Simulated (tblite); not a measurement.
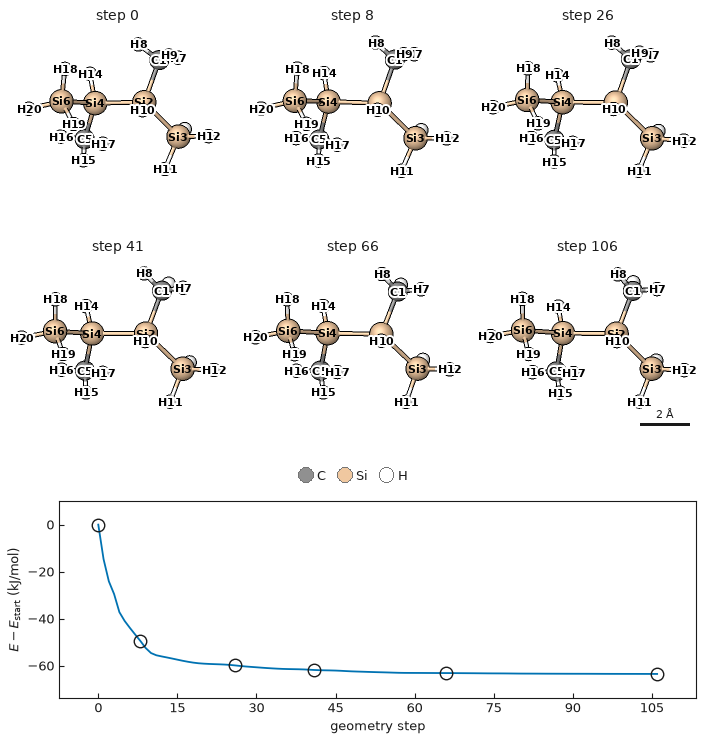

Frames of a relaxation of C$_{2}$H$_{14}$Si$_{4}$, marked on the history of the run. The picture is a ball-and-stick view, seen at a tilt.

The calculation used GFN2-xTB geometry optimisation, gas phase in tblite 0.8.0. 

Describe the path.

Answer. After 106 geometry steps the energy has fallen by 63.5 kJ/mol. The atom that moves furthest after the best rigid fit is an H atom (0.63 Å). Largest moves by element: H 0.63 Å, Si 0.36 Å, C 0.15 Å. Near-neighbour distances that change, for instance: Si–Si 2.195 → 2.344 Å, Si–Si 2.225 → 2.325 Å, Si–Si 2.246 → 2.325 Å, C–Si 1.855 → 1.910 Å. Among the angles between lasting bonds that change: Si–Si–Si 107.1° → 117.9°, Si–Si–C 115.5° → 106.8°, Si–Si–H 108.3° → 115.3°. Among other motions, groups turn about C–Si by about 20°. Cost: 1.1 s on 1 thread of Arm Neoverse V1, with other jobs on the host. From step 0 to 8: an H atom moves most (0.17 Å), energy −49.5 kJ/mol. From step 8 to 26: an H atom moves most (0.19 Å), energy −10.4 kJ/mol. From step 26 to 41: an H atom moves most (0.22 Å), energy −1.94 kJ/mol. From step 41 to 66: an H atom moves most (0.21 Å), energy −1.30 kJ/mol. From step 66 to 106: H atoms move most (0.16 Å), energy −0.37 kJ/mol.

```json
{"step": "0", "E − E(0), kJ/mol": "0.00"}
{"step": "1", "E − E(0), kJ/mol": "-14.68"}
{"step": "2", "E − E(0), kJ/mol": "-24.09"}
{"step": "3", "E − E(0), kJ/mol": "-29.54"}
{"step": "4", "E − E(0), kJ/mol": "-37.21"}
{"step": "5", "E − E(0), kJ/mol": "-40.96"}
{"step": "6", "E − E(0), kJ/mol": "-43.93"}
{"step": "7", "E − E(0), kJ/mol": "-46.75"}
{"step": "8", "E − E(0), kJ/mol": "-49.52"}
{"step": "9", "E − E(0), kJ/mol": "-52.50"}
{"step": "10", "E − E(0), kJ/mol": "-54.61"}
{"step": "15", "E − E(0), kJ/mol": "-57.42"}
{"step": "20", "E − E(0), kJ/mol": "-59.12"}
{"step": "25", "E − E(0), kJ/mol": "-59.67"}
{"step": "30", "E − E(0), kJ/mol": "-60.67"}
{"step": "35", "E − E(0), kJ/mol": "-61.36"}
{"step": "40", "E − E(0), kJ/mol": "-61.69"}
{"step": "45", "E − E(0), kJ/mol": "-62.06"}
{"step": "50", "E − E(0), kJ/mol": "-62.54"}
{"step": "55", "E − E(0), kJ/mol": "-62.87"}
{"step": "61", "E − E(0), kJ/mol": "-63.07"}
{"step": "66", "E − E(0), kJ/mol": "-63.13"}
{"step": "71", "E − E(0), kJ/mol": "-63.19"}
{"step": "76", "E − E(0), kJ/mol": "-63.27"}
{"step": "81", "E − E(0), kJ/mol": "-63.35"}
{"step": "86", "E − E(0), kJ/mol": "-63.40"}
{"step": "91", "E − E(0), kJ/mol": "-63.42"}
{"step": "96", "E − E(0), kJ/mol": "-63.46"}
{"step": "101", "E − E(0), kJ/mol": "-63.48"}
{"step": "106", "E − E(0), kJ/mol": "-63.50"}
```
